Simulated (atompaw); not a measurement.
**Lu: generating and testing a PAW (atompaw) potential**

Do these settings give a usable potential? It is generated, then checked for scattering, ghosts and hardness.

Program: atompaw 4.2.0.5. Reference atom: LDA (PW92), scalar-relativistic, spherical and spin-unpolarised. All values are calculated.

### 1 The atom and the settings

The settings as typed:

* element: lutetium (Lu, Z = 71)
* type: PAW
* frozen core: [Kr] 4d10
* valence charge: 25
* reference configuration: 4f14 5s2 5p6 5d1 6s2 6p0
* partial waves: 5s (bound): rc 1.55 bohr; 6s (bound): rc 2.25 bohr; 5p (bound): rc 2.35 bohr; 6p (bound, empty): rc 2.50 bohr; 5d (bound): rc 3.00 bohr; 5d channel at 2.35 Ry: rc 3.00 bohr; 4f (bound): rc 0.95 bohr; 4f channel at -0.4 Ry: rc 0.95 bohr
* local potential: troulliermartins scheme with l = 4 at 0 Ry, radius 2.85 bohr
* core correction: smooth core density matched at 2.80 bohr
* augmentation charge: besselshape compensation charge, radius 2.85 bohr; PAW radius 3.00 bohr; waves and projectors: modrrkj vanderbiltortho

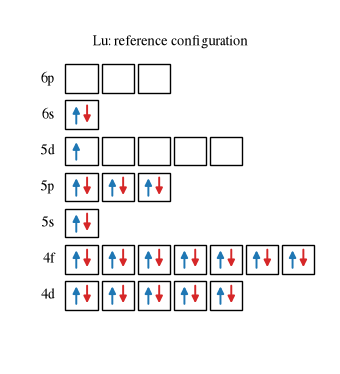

The outer shells as boxes. The arrows follow Hund's rule for the drawing; the calculation itself is spin-unpolarised.

The nodes and maxima of the atom's own shells, from an earlier all-electron run, set the scale for the radii.

All-electron outer shells of the reference configuration (LDA (PW92), scalar-relativistic, ld1.x):

```json
{"shell": "4p", "level (eV)": "-357.47", "outermost node (bohr)": "0.25", "outermost maximum (bohr)": "0.47"}
{"shell": "4d", "level (eV)": "-191.71", "outermost node (bohr)": "0.23", "outermost maximum (bohr)": "0.48"}
{"shell": "5s", "level (eV)": "-61.20", "outermost node (bohr)": "0.57", "outermost maximum (bohr)": "1.04"}
{"shell": "5p", "level (eV)": "-31.79", "outermost node (bohr)": "0.61", "outermost maximum (bohr)": "1.19"}
{"shell": "4f", "level (eV)": "-9.81", "outermost node (bohr)": "–", "outermost maximum (bohr)": "0.47"}
{"shell": "6s", "level (eV)": "-4.80", "outermost node (bohr)": "1.41", "outermost maximum (bohr)": "3.00"}
{"shell": "5d", "level (eV)": "-1.92", "outermost node (bohr)": "0.68", "outermost maximum (bohr)": "1.84"}
{"shell": "6p", "level (eV)": "-1.40", "outermost node (bohr)": "1.73", "outermost maximum (bohr)": "4.32"}
```

### 2 Generation

Lu.input reads:

```
Lu 71
LDA-PW scalarrelativistic loggrid 2001 logderivrange -6 5 276
6 6 5 4 0 0
6 1 0
5 2 1
0 0 0
c
c
c
c
v
v
c
c
c
v
v
c
c
v
v
3
3.00 2.85 2.85 2.80
n
n
y
2.35
n
y
-0.4
n
modrrkj vanderbiltortho besselshape
4 0 troulliermartins
1.55
2.25
2.35
2.50
3.00
3.00
0.95
0.95
PWSCFOUT
UPFDX 0.0125d0 UPFXMIN -7.d0 UPFZMESH 71.d0
END
```

Run with:

```console
$ atompaw < Lu.input > Lu.log
```

What the program wrote to the file Lu (summary file):

```text
 Completed calculations for Lu (AE)

 Exchange-correlation type: LDA, Perdew-Wang correlation

 Radial integration grid is logarithmic 
 r0 =   9.6007809E-05 h =   6.8165544E-03   n =      2001 rmax =   8.0000000E+01

 Scalar relativistic calculation

 AEatom converged in  32 iterations
   nz     =  71.00
   delta  =       4.762320813610E-15

 All Electron Orbital energies:         
  n  l      occupancy      energy
  1  0      2.0000000E+00 -4.6444882E+03
  2  0      2.0000000E+00 -7.9068460E+02
  3  0      2.0000000E+00 -1.7914495E+02
  4  0      2.0000000E+00 -3.5614427E+01
  5  0      2.0000000E+00 -4.4978540E+00
  6  0      2.0000000E+00 -3.5290857E-01
  2  1      6.0000000E+00 -6.9585002E+02
  3  1      6.0000000E+00 -1.5069130E+02
  4  1      6.0000000E+00 -2.6273432E+01
  5  1      6.0000000E+00 -2.3363026E+00
  6  1      0.0000000E+00 -1.0264083E-01
  3  2      1.0000000E+01 -1.1647539E+02
  4  2      1.0000000E+01 -1.4090436E+01
  5  2      1.0000000E+00 -1.4087368E-01
  4  3      1.4000000E+01 -7.2106742E-01

 Total energy
   Total                    :   -29109.04502878752828

 ---
 Completed calculations for Lu (SC)

 Exchange-correlation type: LDA, Perdew-Wang correlation

 Radial integration grid is logarithmic 
 r0 =   9.6007809E-05 h =   6.8165544E-03   n =      2001 rmax =   8.0000000E+01

 Scalar relativistic calculation

 SCatom converged in   4 iterations
   nz     =  71.00
   delta  =       2.409317568997E-15

 Valence Electron Orbital energies:         
  n  l      occupancy      energy
   5  0      2.0000000E+00 -4.4978540E+00
   6  0      2.0000000E+00 -3.5290857E-01
   5  1      6.0000000E+00 -2.3363026E+00
   6  1      0.0000000E+00 -1.0264083E-01
   5  2      1.0000000E+00 -1.4087368E-01
   4  3      1.4000000E+01 -7.2106742E-01

 Total energy
   Total                    :   -29109.04502872247758
   Valence                  :    -1062.35653028921138

 PAW parameters: 
       lmax =            3
         rc =    3.0138951107168253     
        irc =         1520
   rc_shape =    2.8539359541943474     
    rc_vloc =    2.8539359541943474     
    rc_core =    2.8152906521206189     
   Vloc: Norm-conserving Troullier-Martins with l= 4;e=   0.0000E+00
   Projector type: modified RKKJ projectors + Vanderbilt ortho.
   Bessel compensation charge shape zeroed at   2.8539E+00

 Number of basis functions     8
 No.   n  nodes  l      Energy         Cp coeff         Occ
  1    5    4    0   -0.4497854E+01  0.2899218E+00  0.2000000E+01
  2    6    5    0   -0.3529086E+00 -0.1642647E+02  0.2000000E+01
  3    5    3    1   -0.2336303E+01  0.8111445E+01  0.6000000E+01
  4    6    4    1   -0.1026408E+00  0.3259063E+03  0.0000000E+00
  5    5    2    2   -0.1408737E+00  0.3791651E+01  0.1000000E+01
  6  999    3    2    0.2350000E+01  0.1032611E+01  0.0000000E+00
  7    4    0    3   -0.7210674E+00  0.9903269E-01  0.1400000E+02
  8  999    1    3   -0.4000000E+00  0.6559178E-01  0.0000000E+00

 Eigenvalues of overlap operator (in the basis of projectors):
    1        3.86329793E-03
    2        4.48075406E-01
    3        2.55381994E+00
    4        2.62262990E+00
    5        1.01932624E+01
    6        2.09128545E+01
    7        2.24523010E+01
    8        1.08161137E+02

 Orbital leakage outside PAW augmentation regions
   orb  is_core?  %out_of_sphere
   1 0    T           0.00
   2 0    T           0.00
   3 0    T          -0.00
   4 0    T           0.00
   5 0    F           0.07
   6 0    F          64.33
   2 1    T          -0.00
   3 1    T           0.00
   4 1    T           0.00
   5 1    F           0.79
   6 1    F          90.17
   3 2    T          -0.00
   4 2    T           0.00
   5 2    F          36.99
   4 3    F           0.18

 Summary of PAW energies
   Total valence energy     :  -1062.35653041273781
   Smooth energy            :    137.99758171960855
   One center               :  -1200.35411213234624
   Smooth kinetic           :    200.36081668612974
   Vloc energy              :    -43.27505090273310
   Smooth exch-corr         :    -23.28732529272862
   One-center xc            :   -559.35966136663092
```

Run time: 11 s. Hardware: 1 thread of Intel Xeon Platinum 8559C, shared host.

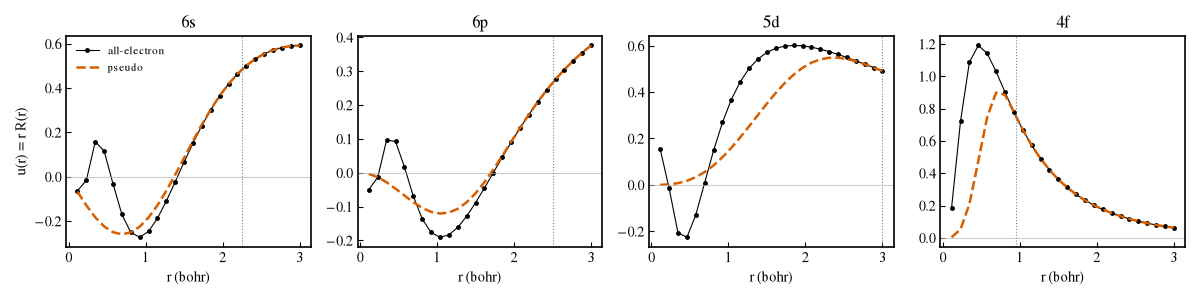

All-electron and pseudo partial waves (6s, 6p, 5d, 4f), with the matching radii dotted. The curves join 26 sampled radii, too few to resolve the innermost nodes.

### 3 Does it scatter like the atom?

Taken from the files of the generation run. The phase is arctan(r·u′/u) with u = r·R, unwrapped, with energies in Ry. A pole is an energy at which the radial function vanishes at the test radius. The pseudo phase is shifted by a multiple of π to meet the all-electron one at the reference energy. Levels narrower than the energy grid can be missing from the poles. The last column is the largest difference on the grid between −1 and +1 Ry.

| channel | radius (bohr) | reference (Ry) | poles AE | poles PS | window around the reference with phases within 0.05 rad (Ry) | largest difference near zero (rad) |
| --- | --- | --- | --- | --- | --- | --- |
| s | 3.01 | -0.35 | -4.50, 1.51 | -4.50, 1.50 | below 3.5 | 0.001 |
| p | 3.01 | -0.10 | -2.27, 2.82 | -2.27, 2.83 | the whole range | 0.002 |
| d | 3.01 | -0.14 | 0.43 | 0.43, 4.98 | the whole range | 0.001 |
| f | 3.01 | -0.72 | -0.70, 3.19 | -0.70, 2.21, 3.71 | below 1.3 | 0.007 |

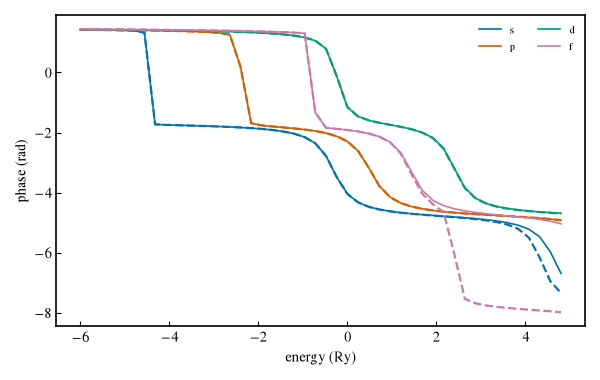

Phases by channel: all-electron solid, pseudo dashed.

### 4 Plane-wave convergence, by spherical Bessel functions

This step uses the generator's waves and projectors in a separate script. Basis: spherical Bessel functions vanishing at 20 bohr, q² up to the cutoff; potential fixed at the reference.

All-electron valence levels (Ry): 5s -4.4979, 6s -0.3529, 5p -2.3363, 6p -0.1026, 5d -0.1409, 4f -0.7211. The lowest levels of each channel (Ry) by cutoff; the last column sums, over occupied levels, occupation times the distance from the level at 400 Ry. A positive value at high cutoff is not a bound level.

```csv
cutoff (Ry),s #1,s #2,p #1,p #2,d #1,f #1,Σ f·Δε (mRy)
8,-4.3807,-0.3473,-2.2859,-0.0957,-0.1396,0.1002,12045.4
18,-4.4971,-0.3529,-2.3356,-0.1026,-0.1408,0.1001,11501.9
30,-4.4977,-0.3529,-2.3362,-0.1026,-0.1409,0.1001,11496.6
50,-4.4978,-0.3529,-2.3363,-0.1026,-0.1409,0.1001,11495.5
70,-4.4978,-0.3529,-2.3363,-0.1026,-0.1409,-0.2630,6412.6
110,-4.4978,-0.3529,-2.3363,-0.1026,-0.1409,-0.6917,410.1
160,-4.4978,-0.3529,-2.3363,-0.1026,-0.1409,-0.7204,8.4
200,-4.4978,-0.3529,-2.3363,-0.1026,-0.1409,-0.7209,1.0
260,-4.4978,-0.3529,-2.3363,-0.1026,-0.1409,-0.7209,0.6
400,-4.4978,-0.3529,-2.3363,-0.1026,-0.1409,-0.7210,0.0
```

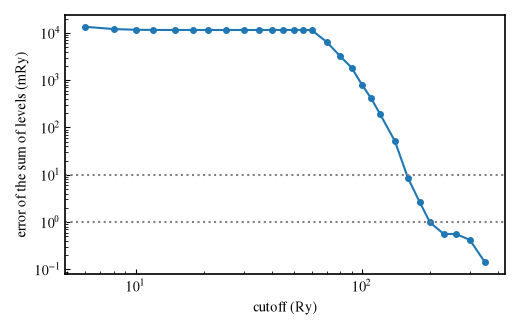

Occupation-weighted error of the valence levels against the cutoff; the dotted lines mark 10 and 1 mRy.

The sum stays within 10 mRy from 160 Ry and within 1 mRy from 200 Ry. The sum leaves out empty levels, which can need more. Ghost test: no level below the all-electron spectrum of its channel (s, p, d, f tested).

### 5 Summary of results

```
                                                quantity                                              value
               cutoffs for 10 and 1 mRy, occupied levels                                  160 Ry and 200 Ry
                                            bound ghosts                                         none found
largest phase difference near zero energy, channels read                                          0.007 rad
         lowest eigenvalue of the overlap (Bessel basis)                                          0.001 (f)
        share of valence orbitals outside the PAW sphere  5s 0 %, 6s 64 %, 5p 1 %, 6p 90 %, 5d 37 %, 4f 0 %
                                                UPF file                                            written
```

**Reading.** The overlap operator is nearly singular (0.001). It counts as very hard, with 160 Ry needed at the looser tolerance. The slowest occupied level is 4f: taken alone it needs 160 Ry to come within 1 mRy, against 18 Ry for 5s. It is free of bound ghosts as far as tested. Near zero energy the phases of the channels with partial waves agree within 0.007 rad. All of this concerns the isolated atom, not yet a solid.
